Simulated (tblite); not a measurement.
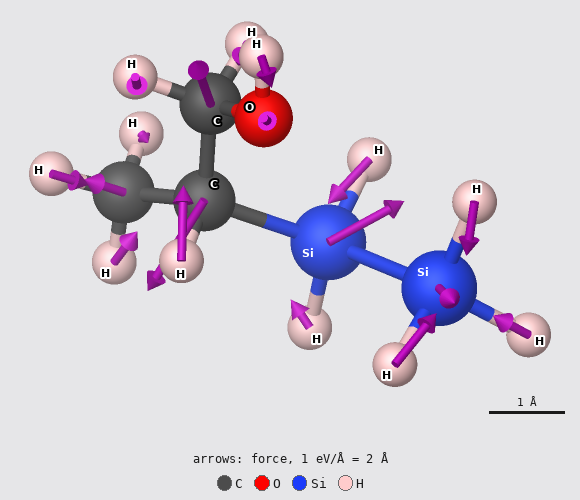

Starting geometry of C3H12OSi2 with the computed forces as purple arrows. The picture is a ball-and-stick view, seen from a free direction.

These are results of GFN2-xTB geometry optimisation, gas phase (tblite), not measurements. 

> Is this structure relaxed? If not, where do the atoms go?

It isn't relaxed: the largest force vector, on a C atom, is 0.79 eV/Å. The final displacements have little in common with the starting forces (cosine between the two patterns 0.16). Over 100 geometry steps the energy falls by 17.1 kJ/mol. An H atom moves most after the best rigid fit: 0.71 Å. By element the largest moves are H 0.71 Å, O 0.47 Å, Si 0.19 Å, C 0.18 Å. Among the contacts that change: H–Si 1.495 → 1.463 Å, C–H 1.111 → 1.095 Å, C–C 1.537 → 1.522 Å, C–O 1.424 → 1.414 Å. Bond angles that change, for instance: C–C–Si 114.0° → 108.0°, Si–Si–H 109.7° → 115.3°, Si–Si–H 111.2° → 114.6°. Among other motions, groups turn about Si–Si by about 25°, C–C by about 20°.

Cost: the GFN2-xTB geometry optimisation behind this (18 atoms in its input) took 0.7 s (wall time) on one thread of Arm Neoverse V1, with a peak memory of 0.18 GiB. The host was shared, so the time is rough.
